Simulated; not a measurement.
In doubt: masses and optical values from hybrid runs of this build are listed as unsure (in some of the runs), which bears on the screening that GW takes from such a start.

System: PtSe2 (1T monolayer).

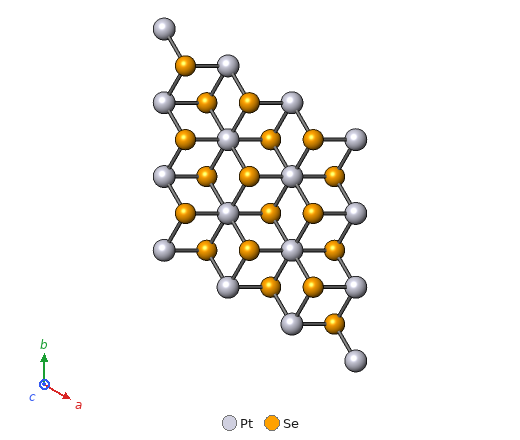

The structure (platinum light grey, selenium orange). 3×3×1 cells are drawn. Some periodic images of atoms are drawn too.

The cell holds 3 atoms: 1 Pt and 2 Se. Its edges and angles: a = 3.703 Å, b = 3.703 Å, c = 28.400 Å, α = 90.0°, β = 90.0°, γ = 120.0°. Vacuum lies along c.

```xyz
3
Lattice="3.7032 0.0000 0.0000 -1.8516 3.2070 0.0000 0.0000 0.0000 28.4000" Properties=species:S:1:pos:R:3
Pt    0.0000    0.0000   14.2000
Se    0.0000    2.1380   15.4920
Se    1.8516    1.0690   12.9080
```

The structure was relaxed with PBEsol. The runs that relaxed it are not among those shown. Spin-orbit coupling is left out unless a run names it.

Gaps computed with an electronic-structure code without a self-energy: HSE06 2.02 eV, r2SCAN 1.66 eV and PBE0 2.64 eV.

What gap should G0W0 on HSE06 give (6×6×1 mesh, 410 empty bands, screening to 66 eV, PAW set soft_1 files)?

About 2.95 eV: on its mesh the run moves the gap from 2.29 eV by +0.66 eV. Among the scalar-relativistic levels given, PBE0 is nearest (−0.31 eV). Bands and cutoff are finite, so the gap is not at the basis limit. The miss can reach some tenths of an eV and take either sign; the mesh is an error of its own. The mesh in the plane is coarse for a sheet; gap and any exciton binding can still move on denser ones. The runs have no spin polarisation. For a closed low-spin shell that is the natural state; where a d or f shell is open it is a constraint, and the gap is then not the crystal's own. With d states at the gap, one-shot GW leans hard on its start. The many-body steps are scalar-relativistic: spin-orbit coupling is not in them.

Measured cost of this study's runs, whether or not they are used above (PtSe2, 3 atoms), all on 1 × NVIDIA H100 80GB HBM3 (shared by up to 6 runs) with 3 threads of AMD EPYC 7R13 (Zen 3), shared host:

| run | level | k-mesh | cutoff | empty bands | screening cutoff | frequencies | wall time |
| --- | --- | --- | --- | --- | --- | --- | --- |
| SCF and bands | HSE06 | 6×6×1 | 420 eV | – | – | – | 34 s |
| SCF and bands | r2SCAN | 9×9×1 | 500 eV | – | – | – | 7.1 s |
| G0W0 | HSE06 | 6×6×1 | 420 eV | 410 | 66 eV | contour deformation | 49 s |
| SCF and bands | PBE0 | 6×6×1 | 420 eV | – | – | – | 31 s |

[Paths, hosts, dates, memory and timing lines, banners, echoed tables and standing remarks are left out of the program output.]

[Logs are printed without paths, hosts, clocks, repeated set-up lines and the standing remarks that a program may print on its own settings, such as how far it seeks lower states.]

[Runs of the session that timed out or met a known fault of the program may be left out.]

[Cells called generated may have been cut or substituted from an entry of the Crystallography Open Database or the Materials Project.]

[Hosts, paths, dates, database ids (printed as entryN), source tags and the programs' standing remarks are cut or masked in the printed files.]
